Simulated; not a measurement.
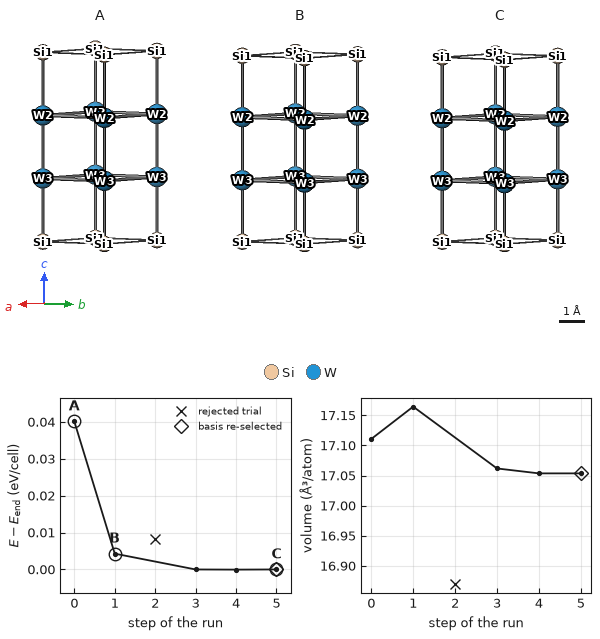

Frames of a relaxation of a crystal of SiW2 (a generated structure, set up in P6/mmm), marked on the history of the run. A ball-and-stick model of the cell of the calculation, seen from a free direction.

The calculation used an electronic-structure code, DFT PBE, scalar-relativistic, plane waves, PAW.

Input
```yaml
crystal:
  lattice:
    - [2.7466370316, 0.0, 0.0]
    - [-1.3733185158, 2.3786574444, 0.0]
    - [0.0, 0.0, 7.8570014036]
  atoms:
    - { symbol: Si, position: [0.0, 0.0, 0.0] }
    - { symbol: W, position: [0.0, 0.0, 0.6664893294] }
    - { symbol: W, position: [0.0, 0.0, 0.3335106706] }
basis:
  ecutwfc: 420
kpoints:
  mp_grid: { grid: [18, 18, 6] }
hamiltonian:
  xc: pbe
scf:
  occupations: { method: gaussian, width: 0.1 }
output:
  forces: true
  stress: true
  eigenvalues: true
relax:
  adjacent_minimum: "off"
  f_tol: 0.01
  max_steps: 80
  cell: { stress_tol: 0.05 }
```

Command:
```bash
dft run input.yaml --threads 1 --pin off --max-ram 2560MiB --backend cpu --events-out ev --progress --plain --runs-dir out
```

Describe the path.

The largest moves relative to the cell, 0.023 Å, are those of W2 and W3. W3 goes along −c. Si stays in place. Cell: a = b 2.747 → 2.779 Å (+1.2 %), c 7.857 → 7.651 Å (−2.6 %). Volume −0.3 %. Some distances before and after: Si1–W2 2.620 → 2.528 Å, W2–W2 2.747 → 2.779 Å, W2–W3 2.616 → 2.595 Å. The space group stays P6/mmm (No. 191). Over 3 accepted moves (5 points after the start) the energy falls by 40.1 meV per cell of the calculation. The largest force component goes from 0.24 to 0.00074 eV/Å. Pressure: 0.06 GPa at the start and −0.01 GPa at the end. The line search rejected the trial step at point 2 of the run, counted from 0. The SCF was repeated once at an unchanged geometry on a basis and grid sized afresh for the cell, which shifted the energy by less than 0.05 meV per cell of the calculation at most. Energy changes below include the shifts from bases selected anew. From step 0 to 1: W atoms move most (0.02 Å), volume +0.3 %, energy −35.8 meV per cell of the calculation. From step 1 to 5: volume −0.6 %, energy −4.3 meV per cell of the calculation.

The PBE cell relaxation behind this (3 atoms in its input) took 24 s of wall time on one thread of Intel Xeon 6975P-C (Granite Rapids), with a peak memory of 0.48 GiB. The host was shared, and the program was a development build.
